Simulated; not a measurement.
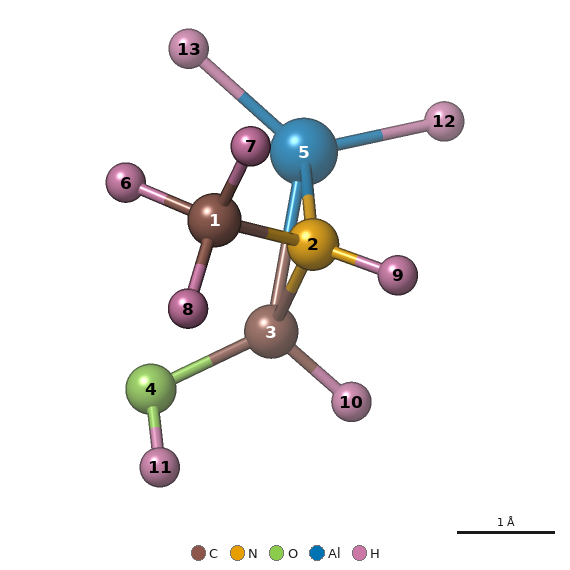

Orthographic view. Depth is shown by fading: the farther an atom, the more it takes the colour of the background. The geometry was computed by an optimisation with PBE-D4/def2-SVP. No frequency run is at hand to confirm it as a minimum.

Write a Z-matrix (Å, degrees) in the order of the atom numbers, with these reference atoms: 2 to 1; 3 to 2, 1; 4 to 3, 2, 1; 5 to 3, 4, 2; 6 to 1, 2, 3; 7 to 1, 6, 2; 8 to 1, 6, 7; 9 to 2, 1, 6; 10 to 3, 4, 2; 11 to 4, 3, 10; 12 to 5, 3, 10; 13 to 5, 12, 2.

```
C  
N    1   1.466
C    2   1.573   1   116.6
O    3   1.390   2   114.1   1    -8.4
Al   3   1.981   4   126.0   2   -81.0
H    1   1.107   2   109.6   3   -52.8
H    1   1.108   6   108.3   2   119.2
H    1   1.113   6   107.8   7   117.6
H    2   1.028   1   111.0   6   177.2
H    3   1.113   4   113.6   2   121.2
H    4   0.979   3   109.3  10    39.0
H    5   1.604   3   116.8  10    -1.4
H    5   1.602  12   124.1   2   133.0
```

The run behind this (13 atoms in its input) took 28 s on 4 threads of Arm Neoverse V2. Launch command: `dft run in.yaml --threads 4 --pin off --events-out ev --progress --plain --max-ram 10444MiB`. The host was shared with other jobs. The program was a development build.
